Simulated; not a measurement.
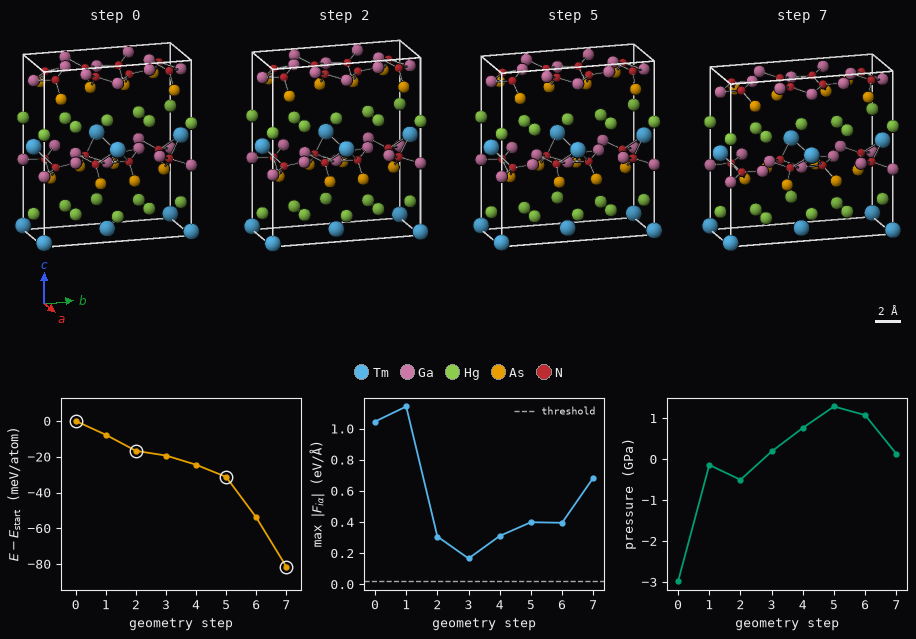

Frames of a relaxation of a crystal of TmGa3Hg3As2N4 (built on the drawn start type) (coarse preliminary run), marked on the history of the run. The picture is a ball-and-stick view of the conventional cell (4 times the calculation's cell), seen slightly off an axis. Lengths and directions refer to the drawn axes.

Case: volume 21.510 Å^3/atom.

These are results of an electronic-structure code, DFT PBE+U, scalar-relativistic, plane waves, PAW, not measurements. (plane-wave cutoff 420 eV; k-point mesh 4 × 4 × 4; occupations gaussian; smearing width 0.05 eV; U Tm 6.0 eV; collinear spin; cell relaxed at fixed volume; force threshold 0.02 eV/Å; at most 40 steps)

Describe the path.

The run was cut off at its time limit before the relaxation converged, so the last structure is only a point on the way. The largest moves relative to the cell, 0.55 Å, are those of As atoms. By element the largest moves are As 0.55 Å, Ga 0.36 Å, Hg 0.30 Å, N 0.21 Å. Tm stays in place. The drawn cell changes at constant volume: a 5.870 → 5.736 Å (−2.3 %), b 12.725 → 14.025 Å (+10.2 %), c 14.973 → 13.905 Å (−7.1 %). Near-neighbour distances that change, for instance: As–As 2.935 → 4.243 Å, N–Tm 2.566 → 2.453 Å, Ga–N 2.058 → 1.963 Å, Ga–N 2.076 → 2.001 Å. Bond angles that change, for instance: Ga–N–As 137.9° → 111.7°, Ga–N–As 116.4° → 133.7°, Tm–N–Ga 124.6° → 136.6°. The space group stays Fmm2 (No. 42). The energy falls by 81.5 meV per atom in 7 geometry steps. The largest force component goes from 1 to 0.68 eV/Å. The pressure goes from −2.98 to 0.13 GPa. From step 0 to 2: Hg atoms move most (0.09 Å), energy −16.7 meV per atom. From step 2 to 5: Ga atoms move most (0.15 Å), energy −14.6 meV per atom. From step 5 to 7: As atoms move most (0.43 Å), energy −50.2 meV per atom.

| step | E − E(0), meV/atom | largest force component, eV/Å | pressure, GPa |
| --- | --- | --- | --- |
| 0 | 0.00 | 1.0461 | -2.98 |
| 1 | -7.69 | 1.1429 | -0.14 |
| 2 | -16.69 | 0.3074 | -0.50 |
| 3 | -19.30 | 0.1662 | 0.19 |
| 4 | -24.45 | 0.3111 | 0.76 |
| 5 | -31.27 | 0.3992 | 1.29 |
| 6 | -53.95 | 0.3956 | 1.08 |
| 7 | -81.49 | 0.6847 | 0.13 |

Time and hardware: the PBE+U fixed-volume relaxation behind this (13 atoms in its input) was stopped at its time limit after 11 min of wall time on 8 threads of Arm Neoverse N1, with a peak memory of 2.3 GiB. Command: `dft run input.yaml --threads 8 --pin off --max-ram 14336MiB --backend cpu --events-out ev --progress --plain --runs-dir out`. The host was shared, and the program was a development build.
